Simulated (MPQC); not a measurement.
**HF/cc-pVDZ run of C4H9F (1-fluorobutane)**

Aim: the energy change on altering one bond length of C4H9F (1-fluorobutane) at HF/cc-pVDZ, from 2 runs. 

The results are computed with MPQC 2.3.1.

4 further runs of the same task are left out: 4 that didn't finish.

## Step 1: The structure to begin with

The species is C4H9F (14 atoms), meant as a singlet with charge 0. As SMILES, `CCCCF`. Geometry: relaxed at PBE0-D4/def2-TZVP. This is one conformer, not always the lowest.

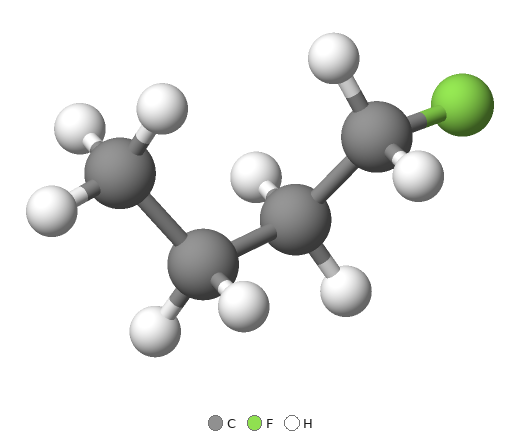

Viewed from a chosen angle; carbon grey, fluorine green, hydrogen white.

## Step 2: The energy at HF/cc-pVDZ

mol.in

```
% emacs should use -*- KeyVal -*- mode
molecule<Molecule>: (
  symmetry = c1
  unit = angstrom
  { atoms geometry } = {
    C  [ -1.462120    -0.659550    -0.456040 ]
    C  [ -0.009050    -0.512810    -0.881930 ]
    C  [ 0.720660     0.653560    -0.225970 ]
    C  [ 0.875670     0.491860     1.265500 ]
    F  [ 1.615220     1.543050     1.783150 ]
    H  [ -1.956770    -1.455360    -1.017060 ]
    H  [ -2.017560     0.265850    -0.633550 ]
    H  [ -1.558110    -0.903360     0.604550 ]
    H  [ 0.034600    -0.378220    -1.966670 ]
    H  [ 0.531960    -1.443270    -0.673530 ]
    H  [ 0.188590     1.589580    -0.427380 ]
    H  [ 1.719820     0.755940    -0.660170 ]
    H  [ -0.088490     0.489070     1.781690 ]
    H  [ 1.405570    -0.436330     1.507400 ]
  }
)
basis<GaussianBasisSet>: (
  name = "cc-pVDZ"
  molecule = $:molecule
  basisdir = "."
  puream = yes
)
mpqc: (
  checkpoint = no
  savestate = no
  restart = no
  do_energy = yes
  do_gradient = no
  optimize = no
  mole<CLHF>: (
    molecule = $:molecule
    basis = $:basis
    total_charge = 0
    memory = 1000000000
    print_evals = yes
    print_npa = yes
    maxiter = 120
    value_accuracy = 1e-08
    guess_wavefunction<ExtendedHuckelWfn>: (
      molecule = $:molecule
      total_charge = 0
      multiplicity = 1
      basis<GaussianBasisSet>: (
        name = "STO-3G"
        molecule = $:molecule
      )
    )
  )
)
```

The basis set cc-pVDZ is read from a file made from the Basis Set Exchange's data (not shown).

The run is started by

```
$ mpqc mol.in > mol.out
```

Output, cut to the lines that bear on the results:

```text
MPQC: Massively Parallel Quantum Chemistry
[...]
  CLSCF::init: total charge = 0
[...]
  nbasis = 115
[...]
  iter     1 energy = -254.0865040265 delta = 1.22146e-01
[...]
  LUMO is    22   A =   0.174066
  total scf energy = -256.1628407371
Value of the MolecularEnergy: -256.1628407371
[...]
      symmetry = c1
[...]
```

Wall time 2.1 min (1 thread of Arm Neoverse N1, shared host); peak memory 0.51 GiB.

## Step 3: The distorted shape, same level

input.in

```
% C4H9F
molecule<Molecule>: (
   symmetry = c1
   unit = angstrom
   { atoms geometry } = {
      C  [ -1.612030 -0.674911 -0.390894 ]
      C  [ -0.158960 -0.528171 -0.816784 ]
      C  [ 0.570750 0.638199 -0.160824 ]
      C  [ 0.725760 0.476499 1.330646 ]
      F  [ 1.465310 1.527689 1.848296 ]
      H  [ -2.106680 -1.470721 -0.951914 ]
      H  [ -2.167470 0.250489 -0.568404 ]
      H  [ -1.708020 -0.918721 0.669696 ]
      H  [ -0.115310 -0.393581 -1.901524 ]
      H  [ 0.382050 -1.458631 -0.608384 ]
      H  [ 0.038680 1.574219 -0.362234 ]
      H  [ 1.719820 0.755940 -0.660170 ]
      H  [ -0.238400 0.473709 1.846836 ]
      H  [ 1.255660 -0.451691 1.572546 ]
   }
)
basis<GaussianBasisSet>: (
   name = "cc-pVDZ"
   molecule = $:molecule
   basisdir = "."
   puream = yes
)
mpqc: (
   checkpoint = no
   savestate = no
   restart = no
   do_energy = yes
   do_gradient = no
   optimize = no
   mole<CLHF>: (
      molecule = $:molecule
      basis = $:basis
      total_charge = 0
      memory = 1000000000
      print_evals = yes
      print_npa = yes
      maxiter = 120
      value_accuracy = 1e-08
      guess_wavefunction<CLHF>: (
         molecule = $:molecule
         total_charge = 0
         memory = 1000000000
         value_accuracy = 1e-3
         basis<GaussianBasisSet>: (
            name = "3-21G"
            molecule = $:molecule
         )
      )
   )
)
```

The basis set cc-pVDZ is read from a file made from the Basis Set Exchange's data (not shown).

The run is started by

```
$ mpqc input.in > input.out
```

Output, cut to the lines that bear on the results:

```text
MPQC: Massively Parallel Quantum Chemistry
[...]
      CLSCF::init: total charge = 0
[...]
      nbasis = 63
[...]
      iter     1 energy = -252.3679173894 delta = 1.22171e-01
[...]
  LUMO is    22   A =   0.170151
  total scf energy = -256.1495949745
Value of the MolecularEnergy: -256.1495949745
[...]
      symmetry = c1
[...]
```

Run time: 2.1 min. Hardware: 1 thread of Arm Neoverse N1, shared host; peak memory 0.51 GiB.

## Step 4: What came out

At HF/cc-pVDZ:

| quantity | value |
| --- | --- |
| first shape: total energy | -256.16284 Eh |
| first shape: HOMO energy | -12.67 eV |
| first shape: LUMO energy | 4.74 eV |
| first shape: HOMO–LUMO gap | 17.41 eV |
| distorted shape: total energy | -256.14959 Eh |
| distorted shape: HOMO energy | -12.41 eV |
| distorted shape: LUMO energy | 4.63 eV |
| distorted shape: HOMO–LUMO gap | 17.04 eV |
| energy change with the C3–H12 bond stretched from 1.094 to 1.258 Å | 0.360 eV |

With the C3–H12 bond stretched from 1.094 to 1.258 Å the energy rises by 0.36 eV (8.3 kcal/mol). The first shape isn't relaxed at this level, so the change isn't measured from a minimum.
